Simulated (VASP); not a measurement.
# H on W(110): binding against coverage

Aim: adsorption energy and work function of H on W(110) from low coverage to a full layer.

Main program and level: VASP 6.6.1; PBE; plane waves and PAW (W), in the first sound run; inputs show where later runs differ.

**1. Set-up**

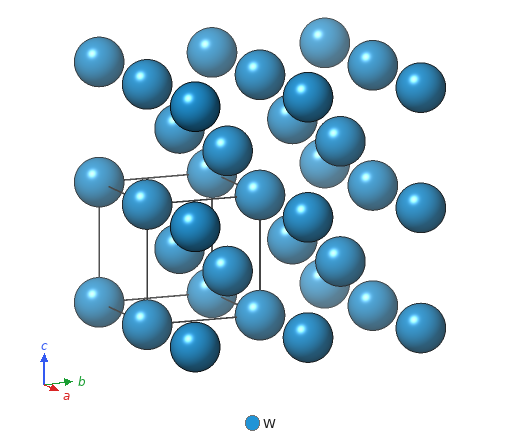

The cell as given, slightly off an axis (tungsten blue). 2×2×2 cells are drawn. This picture shows the conventional cell, with its axes. Some periodic images of atoms are drawn too.

As a file:

```xyz
1
Lattice="-1.5800 1.5800 1.5800 1.5800 -1.5800 1.5800 1.5800 1.5800 -1.5800" Properties=species:S:1:pos:R:3 pbc="T T T"
W     0.0000    0.0000    0.0000
```

**2. The bulk reference, job relaxation, k-mesh 17×17×17**

The bulk crystal is relaxed first, so that the slabs are cut at this functional's lattice.

INCAR reads:

```
SYSTEM = W
PREC = Accurate
ENCUT = 420
EDIFF = 1E-06
NELM = 120
ISMEAR = 1
SIGMA = 0.15
LREAL = .FALSE.
ALGO = Normal
GGA = PE
NBANDS = 9
LASPH = .TRUE.
LORBIT = 11
LWAVE = .FALSE.
LCHARG = .FALSE.
KPAR = 8
IBRION = 2
NSW = 30
ISIF = 3
EDIFFG = -0.01
POTIM = 0.4
```

POSCAR reads:

```
W
1.0
   -1.5800000000      1.5800000000      1.5800000000
    1.5800000000     -1.5800000000      1.5800000000
    1.5800000000      1.5800000000     -1.5800000000
W
1
Direct
    0.0000000000      0.0000000000      0.0000000000
```

KPOINTS reads:

```
Automatic mesh
0
Gamma
17 17 17
0 0 0
```

PAW data sets: W (PBE family, release 64).

Launch:

```bash
mpirun -np 8 vasp_std
```

The log of the run:

```text
[banner, memory and clock lines left out]
running    8 mpi-ranks, on    1 nodes
 distrk:  each k-point on    1 cores,    8 groups
 distr:  one band on    1 cores,    1 groups

 POSCAR found type information on POSCAR W
 POSCAR found :  1 types and       1 ions
|                                                                             |
|           W    W    AA    RRRRR   N    N  II  N    N   GGGG   !!!           |
|           W    W   A  A   R    R  NN   N  II  NN   N  G    G  !!!           |
|           W    W  A    A  R    R  N N  N  II  N N  N  G       !!!           |
|           W WW W  AAAAAA  RRRRR   N  N N  II  N  N N  G  GGG   !            |
|           WW  WW  A    A  R   R   N   NN  II  N   NN  G    G                |
|           W    W  A    A  R    R  N    N  II  N    N   GGGG   !!!           |
|                                                                             |
|     For optimal performance we recommend to set                             |
|       NCORE = 2 up to number-of-cores-per-socket                            |
|     NCORE specifies how many cores store one orbital (NPAR=cpu/NCORE).      |
|     This setting can greatly improve the performance of VASP for DFT.       |
|     The default, NCORE=1 might be grossly inefficient on modern             |
|     multi-core architectures or massively parallel machines. Do your        |
|     Unfortunately you need to use the default for GW and RPA                |
|     calculations (for HF NCORE is supported but not extensively tested      |
|     yet).                                                                   |
|                                                                             |

 LDA part: xc-table for (Slater+PW92), standard interpolation
 POSCAR, INCAR and KPOINTS ok, starting setup
 FFT: planning ... GRIDC
 FFT: planning ... GRID_SOFT
 FFT: planning ... GRID
 WAVECAR not read
 entering main loop
       N       E                     dE             d eps       ncg     rms          rms(c)
DAV:   1     0.465199577683E+01    0.46520E+01   -0.26455E+03  2994   0.477E+02
DAV:   2    -0.133464871483E+02   -0.17998E+02   -0.17222E+02  3422   0.119E+02
DAV:   3    -0.136881063775E+02   -0.34162E+00   -0.33860E+00  3434   0.132E+01
DAV:   4    -0.136891257666E+02   -0.10194E-02   -0.10192E-02  3452   0.734E-01
DAV:   5    -0.136891279581E+02   -0.21915E-05   -0.21923E-05  3466   0.312E-02    0.207E+01
DAV:   6    -0.132109703475E+02    0.47816E+00   -0.34074E-01  3302   0.379E+00    0.102E+01
DAV:   7    -0.130200553888E+02    0.19091E+00   -0.42212E-01  3420   0.405E+00    0.331E-01
DAV:   8    -0.130184826724E+02    0.15727E-02   -0.23077E-03  3201   0.365E-01    0.133E-01
DAV:   9    -0.130183116583E+02    0.17101E-03   -0.20141E-04  3544   0.695E-02    0.221E-02
DAV:  10    -0.130183119761E+02   -0.31779E-06   -0.18038E-05  3449   0.303E-02    0.221E-02
DAV:  11    -0.130183106702E+02    0.13059E-05   -0.71513E-07  1822   0.798E-03    0.470E-03
DAV:  12    -0.130183107104E+02   -0.40177E-07   -0.29604E-08  1567   0.204E-03
   1 F= -.13018311E+02 E0= -.13018181E+02  d E =-.130183E+02
 curvature:   0.00 expect dE= 0.000E+00 dE for cont linesearch  0.000E+00
 trial: gam= 0.00000 g(F)=  0.366E-65 g(S)=  0.148E-01 ort = 0.000E+00 (trialstep = 0.100E+01)
 search vector abs. value=  0.148E-01
 bond charge predicted
       N       E                     dE             d eps       ncg     rms          rms(c)
DAV:   1    -0.130178725467E+02    0.43812E-03   -0.57297E-01  2987   0.535E+00    0.228E+00
DAV:   2    -0.130092313316E+02    0.86412E-02   -0.90347E-03  3333   0.713E-01    0.978E-01
DAV:   3    -0.130067626765E+02    0.24687E-02   -0.63386E-03  3697   0.489E-01    0.239E-02
DAV:   4    -0.130067750962E+02   -0.12420E-04   -0.45663E-05  3284   0.439E-02    0.113E-02
DAV:   5    -0.130067884440E+02   -0.13348E-04   -0.37210E-05  3337   0.288E-02    0.370E-03
DAV:   6    -0.130067887627E+02   -0.31867E-06   -0.32766E-07  2086   0.457E-03
   2 F= -.13006789E+02 E0= -.13006772E+02  d E =0.115219E-01
 trial-energy change:    0.011522  1 .order    0.011176   -0.014786    0.037138
 step:   0.2768(harm=  0.2848)  dis= 0.00000  next Energy=   -13.020349 (dE=-0.204E-02)
 bond charge predicted
       N       E                     dE             d eps       ncg     rms          rms(c)
DAV:   1    -0.130260992647E+02   -0.19311E-01   -0.30616E-01  3006   0.399E+00    0.164E+00
DAV:   2    -0.130216319914E+02    0.44673E-02   -0.43516E-03  3355   0.481E-01    0.710E-01
DAV:   3    -0.130202869019E+02    0.13451E-02   -0.34782E-03  3767   0.368E-01    0.163E-02
DAV:   4    -0.130203019371E+02   -0.15035E-04   -0.23020E-05  3268   0.318E-02    0.116E-02
DAV:   5    -0.130203143567E+02   -0.12420E-04   -0.17539E-05  3387   0.203E-02    0.283E-03
DAV:   6    -0.130203144454E+02   -0.88705E-07   -0.17301E-07  1712   0.326E-03
   3 F= -.13020314E+02 E0= -.13020214E+02  d E =-.200374E-02
 curvature:  -0.14 expect dE=-0.602E-07 dE for cont linesearch -0.602E-07
 trial: gam= 0.00000 g(F)=  0.513E-64 g(S)=  0.423E-06 ort =-0.791E-04 (trialstep = 0.855E+00)
 search vector abs. value=  0.423E-06
 reached required accuracy - stopping structural energy minimisation
```

Wall time 3.8 s (8 MPI ranks of Intel Xeon 6975P-C (Granite Rapids), shared host); peak memory 1 GiB; 26 s of CPU time.

Lines that name or quote the potential files are left out of all logs, and their timing lines are given in words.

From OUTCAR (step 2):

```text
ion  position               nearest neighbor table
   1  0.000  0.000  0.000-

  LATTYP: Found a body centered cubic cell.
 ALAT       =     3.1600000000

 Subroutine GETGRP returns: Found 48 space group operations
 (whereof 48 operations were pure point group operations)

The static configuration has the point symmetry O_h .

 Found    165 irreducible k-points:

   k-points           NKPTS =    165   k-points in BZ     NKDIM =    165   number of bands    NBANDS=      9

   dimension x,y,z NGX =    18 NGY =   18 NGZ =   18
   dimension x,y,z NGXF=    36 NGYF=   36 NGZF=   36

   ENCUT  =  420.0 eV  30.87 Ry    5.56 a.u.   4.57  4.57  4.57*2*pi/ulx,y,z

   NELECT =       6.0000    total number of electrons

 k-points in reciprocal lattice and weights: Automatic mesh
   0.00000000  0.00000000  0.00000000       0.000
   0.05882353  0.00000000  0.00000000       0.002
   0.11764706  0.00000000  0.00000000       0.002
   0.17647059  0.00000000  0.00000000       0.002
   0.23529412  0.00000000  0.00000000       0.002
   0.29411765  0.00000000  0.00000000       0.002
   0.35294118  0.00000000  0.00000000       0.002
   0.41176471  0.00000000  0.00000000       0.002
   0.47058824  0.00000000  0.00000000       0.002
[...]
-0.47058824 -0.47058824  0.41176471       0.002
  -0.47058824  0.47058824  0.47058824       0.001

 average (electrostatic) potential at core
       1 -38.0151

 E-fermi :   7.7736

 k-point     1 :       0.0000    0.0000    0.0000
  band No.  band energies     occupation
      1      -1.8333      2.00000
      2       6.5031      2.00000
      3       6.5031      2.00000
      4       6.5031      2.00000
      5       9.9529     -0.00000
      6       9.9529     -0.00000
      7      22.9495      0.00000
      8      22.9495      0.00000
      9      22.9495      0.00000

 k-point     2 :       0.0588    0.0000    0.0000
  band No.  band energies     occupation
      1      -1.6711      2.00000
      2       6.4033      2.00000
      3       6.4819      2.00000
      4       6.6641      2.00000
      5       9.7953     -0.00000
      6       9.9555     -0.00000
      7      23.0888      0.00000
      8      23.2326      0.00000
      9      23.3459      0.00000

 k-point     3 :       0.1176    0.0000    0.0000
  band No.  band energies     occupation
      1      -1.2029      2.00000
      2       6.1295      2.00000
      3       6.3855      2.00000
      4       7.1413      2.00000
      5       9.4692     -0.00000
      6       9.9715     -0.00000
      7      23.4207      0.00000
      8      24.0536      0.00000
      9      24.3232      0.00000

  Total       -0.0019115     -0.0019115     -0.0019115      0.0000000      0.0000000      0.0000000
  in kB       -0.1919069     -0.1919069     -0.1919069      0.0000000      0.0000000      0.0000000
  external PRESSURE =      -0.1919069 kB  Pullay stress =       0.0000000 kB

  energy-cutoff  :      420.00
  volume of cell :       15.96
      direct lattice vectors                 reciprocal lattice vectors
    -1.586030819  1.586030819  1.586030819     0.000000000  0.315252386  0.315252386
     1.586030819 -1.586030819  1.586030819     0.315252386  0.000000000  0.315252386
     1.586030819  1.586030819 -1.586030819     0.315252386  0.315252386  0.000000000

 POSITION                                       TOTAL-FORCE (eV/Angst)
 -----------------------------------------------------------------------------------
     -0.00000      0.00000      0.00000         0.000000      0.000000      0.000000
 -----------------------------------------------------------------------------------
    total drift:                                0.000000      0.000000      0.000000

  FREE ENERGIE OF THE ION-ELECTRON SYSTEM (eV)
  ---------------------------------------------------
  free  energy   TOTEN  =       -13.0203144454 eV

  energy  without entropy=      -13.0200146012  energy(sigma->0) =      -13.02021450

 reached required accuracy - stopping structural energy minimisation

 total charge
# of ion       s       p       d       tot
------------------------------------------
    1        0.674   0.721   4.144   5.539

[... 3 further parts left out ...]
```

CONTCAR:

```
W
   1.00000000000000
    -1.5860308191206545    1.5860308191206545    1.5860308191206545
     1.5860308191206545   -1.5860308191206545    1.5860308191206545
     1.5860308191206545    1.5860308191206545   -1.5860308191206545
  W
     1
Direct
     0.0000000000000000    0.0000000000000000    0.0000000000000000
```

The data set W keeps the semicore shell frozen, which is cheaper and a little less accurate. The run keeps the 48 symmetry operations of its start, so it cannot find a distortion of lower symmetry.

The steps of the relaxation:

| step | energy less that of the first step (eV) | largest force (eV/Å) | pressure (GPa) | volume (Å³) |
| --- | --- | --- | --- | --- |
| 1 | 0.0000 | 0.0000 | 3.63 | 15.78 |
| 2 | 0.0115 | 0.0000 | -8.75 | 16.44 |
| 3 | -0.0020 | 0.0000 | -0.02 | 15.96 |

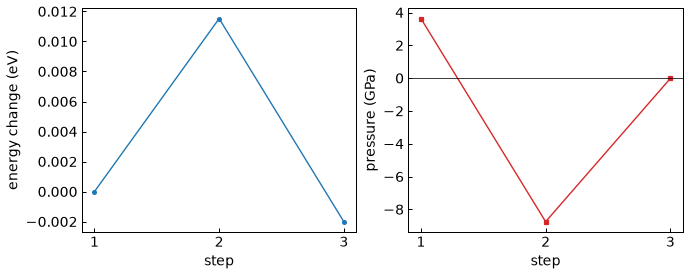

Energy and pressure along the relaxation.

| conventional cell, symmetrised | before | after | change |
| --- | --- | --- | --- |
| a (Å) | 3.160 | 3.172 | +0.4 % |
| b (Å) | 3.160 | 3.172 | +0.4 % |
| c (Å) | 3.160 | 3.172 | +0.4 % |
| volume (Å³/atom) | 15.78 | 15.96 | +1.1 % |

Final coordinates:

```cif
data_structure
_symmetry_space_group_name_H-M 'P 1'
_symmetry_Int_Tables_number 1
_cell_length_a 2.7471
_cell_length_b 2.7471
_cell_length_c 2.7471
_cell_angle_alpha 109.471
_cell_angle_beta 109.471
_cell_angle_gamma 109.471
_cell_volume 15.96
loop_
_atom_site_label
_atom_site_type_symbol
_atom_site_fract_x
_atom_site_fract_y
_atom_site_fract_z
_atom_site_occupancy
W1 W 0.00000 0.00000 0.00000 1
```

This step gave:

* electronic cycles: 24
* electrons: 6
* free energy (TOTEN): -13.02 eV
* energy at zero smearing: -13.02 eV
* Fermi energy: 7.774 eV
* metallic: yes

The run ended after 3 ionic steps, 0.002 eV below its first step, once forces and stress met EDIFFG = -0.01.

Energy at zero smearing: -13.02021 eV.

**3. The bulk reference, job self-consistent run, k-mesh 21×21×21**

INCAR reads:

```
SYSTEM = W
PREC = Normal
ENCUT = 320
EDIFF = 1E-06
NELM = 120
ISMEAR = 1
SIGMA = 0.15
LREAL = .FALSE.
ALGO = Fast
GGA = PE
NBANDS = 9
LASPH = .TRUE.
LORBIT = 11
LWAVE = .FALSE.
LCHARG = .FALSE.
KPAR = 8
```

POSCAR reads:

```
W
1.0
   -1.5860308191      1.5860308191      1.5860308191
    1.5860308191     -1.5860308191      1.5860308191
    1.5860308191      1.5860308191     -1.5860308191
W
1
Direct
    0.0000000000      0.0000000000      0.0000000000
```

KPOINTS reads:

```
Automatic mesh
0
Gamma
21 21 21
0 0 0
```

Launch:

```bash
mpirun -np 8 vasp_std
```

The log of the run:

```text
[banner, memory and clock lines left out]
running    8 mpi-ranks, on    1 nodes
[...]
[... a notice as in an earlier step ...]

 LDA part: xc-table for (Slater+PW92), standard interpolation
 POSCAR, INCAR and KPOINTS ok, starting setup
[...]
entering main loop
       N       E                     dE             d eps       ncg     rms          rms(c)
DAV:   1    -0.936544708897E+00   -0.93654E+00   -0.22076E+03  5486   0.371E+02
DAV:   2    -0.134749939859E+02   -0.12538E+02   -0.12006E+02  5976   0.964E+01
DAV:   3    -0.137006980308E+02   -0.22570E+00   -0.22442E+00  5998   0.101E+01
DAV:   4    -0.137012334810E+02   -0.53545E-03   -0.53542E-03  5986   0.519E-01
[...]
RMM:  12    -0.130128313752E+02   -0.36630E-05   -0.15539E-05  5706   0.232E-02    0.591E-02
RMM:  13    -0.130128271124E+02    0.42629E-05   -0.35436E-06  5534   0.132E-02    0.300E-02
RMM:  14    -0.130128271900E+02   -0.77671E-07   -0.33030E-07  3419   0.470E-03
   1 F= -.13012827E+02 E0= -.13012504E+02  d E =-.971017E-03
```

The job ended after 1.8 s (8 MPI ranks; peak memory 0.9 GiB; 9.9 s of CPU time).

From OUTCAR (step 3):

```text
  Total       -0.0899007     -0.0899007     -0.0899007     -0.0000000      0.0000000     -0.0000000
  in kB       -9.0256567     -9.0256567     -9.0256567     -0.0000000      0.0000000     -0.0000000
  external PRESSURE =      -9.0256567 kB  Pullay stress =       0.0000000 kB

 POSITION                                       TOTAL-FORCE (eV/Angst)
 -----------------------------------------------------------------------------------
      0.00000      0.00000      0.00000         0.000000      0.000000      0.000000
 -----------------------------------------------------------------------------------
    total drift:                               -0.000000      0.000000      0.000000

  FREE ENERGIE OF THE ION-ELECTRON SYSTEM (eV)
  ---------------------------------------------------
  free  energy   TOTEN  =       -13.0128271900 eV

  energy  without entropy=      -13.0118561731  energy(sigma->0) =      -13.01250352

[... 3 further parts left out ...]
[key lines of the parts left out:]
E-fermi :   7.8244
```

Numbers from this step:

```
electronic cycles       : 14
free energy (TOTEN)     : -13.01 eV
energy at zero smearing : -13.01 eV
Fermi energy            : 7.824 eV
```

Energy at zero smearing: -13.01250 eV.

The run ends at a pressure of -0.90 GPa.

(Part 1 of 10 ends here.)

[Lines on the potential files, build, host, timing and source positions are cut from VASP's logs without a mark.]

[Logs are printed without paths, hosts, clocks, repeated set-up lines and the standing remarks that a program may print on its own settings, such as how far it seeks lower states.]

[Hosts, paths, dates, database ids (printed as entryN), source tags and the programs' standing remarks are cut or masked in the printed files.]

[Runs that stopped without an error message from VASP are left out.]

[In band tables of VASP the shares of atoms and orbitals are scaled to a sum of 1 inside the atoms' spheres.]
